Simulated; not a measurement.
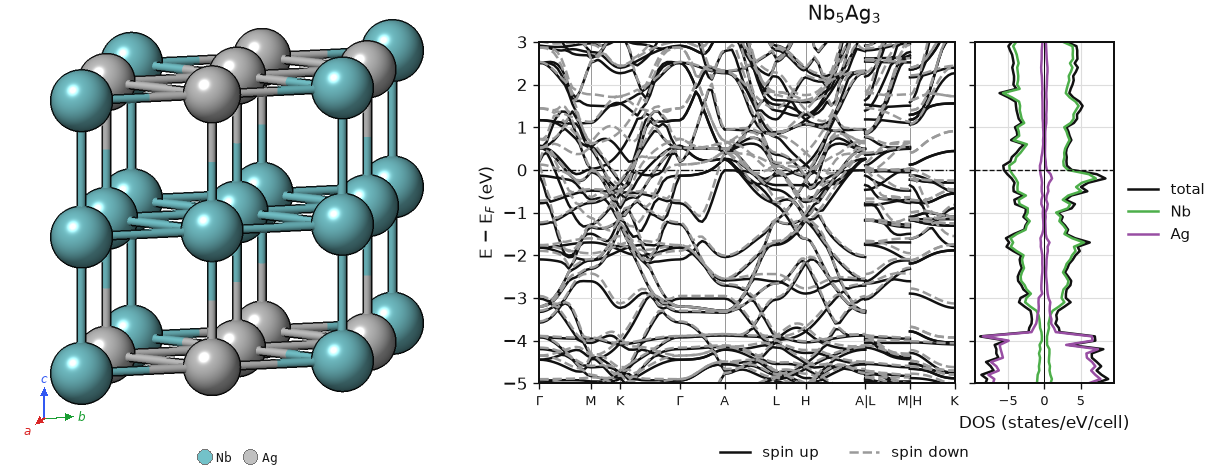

Band structure and density of states, beside the structure. Energies are counted from the Fermi level. The partial curves are projected on Löwdin-orthogonalised atomic shells. Spin-down states are drawn negative.

The input:

```
crystal:
  lattice:
    - [5.6551637841, 0.0, 0.0]
    - [-2.827581892, 4.8975154996, 0.0]
    - [0.0, 0.0, 5.6207400318]
  atoms:
    - { symbol: Nb, position: [0.5, 0.0, 0.5] }
    - { symbol: Nb, position: [0.0, 0.5, 0.5] }
    - { symbol: Nb, position: [0.5, 0.5, 0.5] }
    - { symbol: Nb, position: [0.0, 0.0, 0.5] }
    - { symbol: Nb, position: [0.0, 0.0, 0.0], spin: 0.75 }
    - { symbol: Ag, position: [0.5, 0.0, 0.0] }
    - { symbol: Ag, position: [0.0, 0.5, 0.0] }
    - { symbol: Ag, position: [0.5, 0.5, 0.0] }
basis:
  ecutwfc: 420
kpoints:
  mp_grid: { grid: [12, 12, 8] }
  band_path:
    path:
      - [[0.0, 0.0, 0.0], [0.5, 0.0, 0.0], [0.33333333, 0.33333333, 0.0], [0.0, 0.0, 0.0], [0.0, 0.0, 0.5], [0.5, 0.0, 0.5], [0.33333333, 0.33333333, 0.5], [0.0, 0.0, 0.5]]
      - [[0.5, 0.0, 0.5], [0.5, 0.0, 0.0]]
      - [[0.33333333, 0.33333333, 0.5], [0.33333333, 0.33333333, 0.0]]
    npoints: 14
hamiltonian:
  xc: pbe
scf:
  occupations: { method: gaussian, width: 0.1 }
  n_extra_bands: 20
output:
  forces: true
  stress: true
  eigenvalues: true
  populations: true
  dos: { projected: true, de: 0.02, nscf_kmesh: { grid: [15, 15, 10] } }
  bader: true
  write_density: true
  write_potential: true
  elf: true
  volumetric_format: npy
magnetization:
  spin_polarized: true
checkpoint:
  read: start.run
  write: ck
  compress: false
  write_wavefunctions: false
  write_every: 100000
```

Launched with:
```bash
dft run input.yaml --threads 1 --pin off --max-ram 2560MiB --backend cpu --events-out ev --progress --plain --runs-dir out
```

### Metal, semiconductor or insulator?

A metal: bands cross the Fermi level along this path.

### What is the density of states at the Fermi level?

The density of states at the Fermi level is about 10 per eV and cell (mean within 0.25 eV), or 1.3 per atom.

### What carries the states at the Fermi level?

By projected weight, the states within 0.3 eV of the Fermi level are Nb (90 %).

The structure is an invented one, so it need not be a known or stable phase.

Run time: the run behind this (8 atoms in its input, 2 SCF iterations) took 4.8 min (wall time) on one thread of Intel Xeon at 2.8 GHz (Skylake/Cascade Lake), with a peak memory of 1.8 GiB. The host was shared with other jobs. The program was a development build.
